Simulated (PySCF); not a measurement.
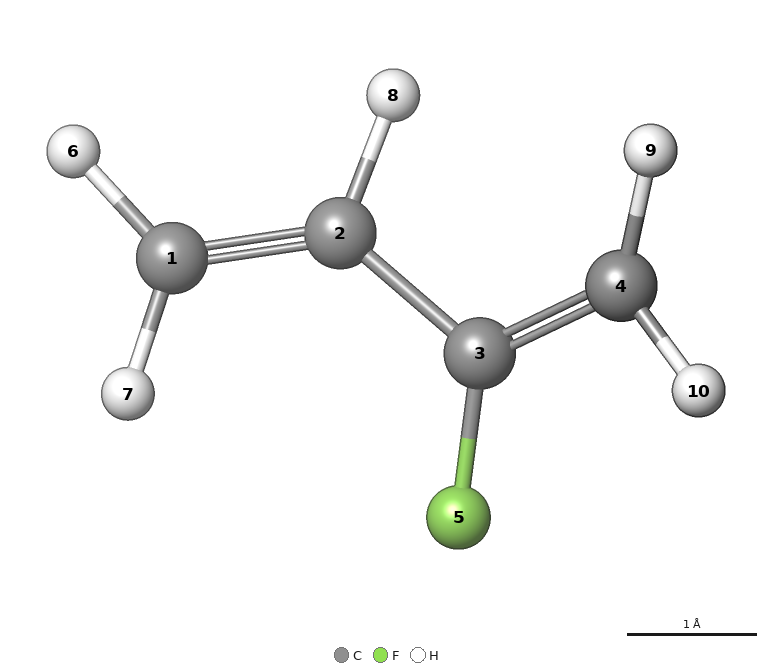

Orthographic view with a scale bar. Geometry: a frame of a GFN2-xTB molecular-dynamics simulation, not a minimum.

Reconstruct the coordinates (Å) as seen: x to the right, y up, z towards the viewer, origin at the mean of the atomic positions.

```xyz
10
C4H5F
C   -1.78   0.19  -0.34
C   -0.47   0.39  -0.29
C    0.61  -0.55  -0.05
C    1.70  -0.02   0.48
F    0.44  -1.82  -0.27
H   -2.55   1.02  -0.52
H   -2.12  -0.86  -0.30
H   -0.06   1.46  -0.39
H    1.93   1.03   0.82
H    2.30  -0.83   0.86
```

The PBE0/pcSseg-1 NMR shielding run behind this (10 atoms in its input) took 15 s of wall time on one thread (processor not recorded).
